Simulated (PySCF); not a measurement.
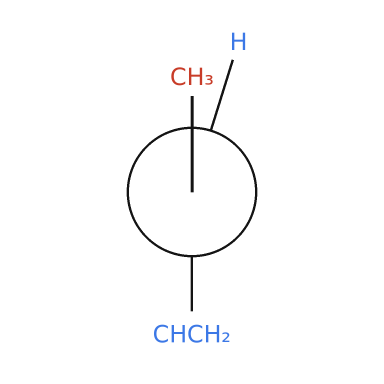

A Newman projection along the S–B bond, sulfur in front; angles are drawn as computed, but eclipsed bonds slightly apart. The geometry was computed by an optimisation with PBE0-D3(BJ)/def2-SVP. No frequency run is at hand to confirm it as a minimum.

Which molecule is it?

C3H7BS, C=CBSC

What is the torsion angle from the front CH3 to the back CHCH2? The sign is positive where the front bond must turn clockwise to cover the back bond.

180°, antiperiplanar (anti).

Timing: the PBE0-D3(BJ)/def2-SVP geometry optimisation behind this (12 atoms in its input) took 29 s of wall time on one thread of Arm Neoverse V1, with a peak memory of 0.44 GiB. The host was shared, so the time is rough.
